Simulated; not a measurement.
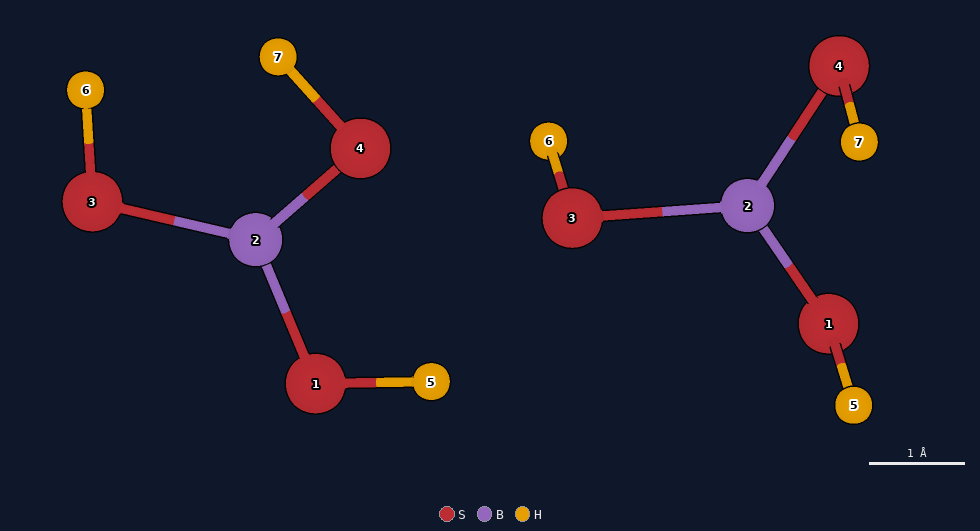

Two geometries of BH3S3, drawn at one scale. One is the start of a relaxation, the other its converged end. A ball-and-stick model, seen at a tilt.

These are results of an electronic-structure code, RKS r2SCANh/def2-SVP, not measurements. Settings: no spin polarisation; force threshold 0.02 eV/Å; at most 50 steps.

### Which of the two is the end point?

The left one is the relaxed one. The run was meant to prepare an end point of a later path (hydrogen shift) calculation, from a guessed geometry; whether the relaxed structure still is that end point isn't judged here. H7 moves most after the best rigid fit: 1.43 Å. Largest moves by element: H 1.43 Å, S 0.91 Å, B 0.36 Å. Some distances before and after: B2–S4 1.920 → 1.810 Å, S4–H7 1.445 → 1.348 Å, S3–H6 1.444 → 1.347 Å, S1–H5 1.433 → 1.349 Å. Bond angles that change, for instance: B2–S4–H7 88.8° → 98.6°, S3–B2–S4 119.9° → 126.4°, B2–S3–H6 91.4° → 97.7°. Among other motions, groups turn about S1–B2 by about 85°, B2–S4 by about 85°, B2–S3 by about 85°. After 15 geometry steps the energy has fallen by 49.3 kcal/mol. The largest force component goes from 1.9 to 0.0099 eV/Å. The run took 50 s on 2 threads of Arm Neoverse V1, on a shared host, peak memory 0.18 GiB.
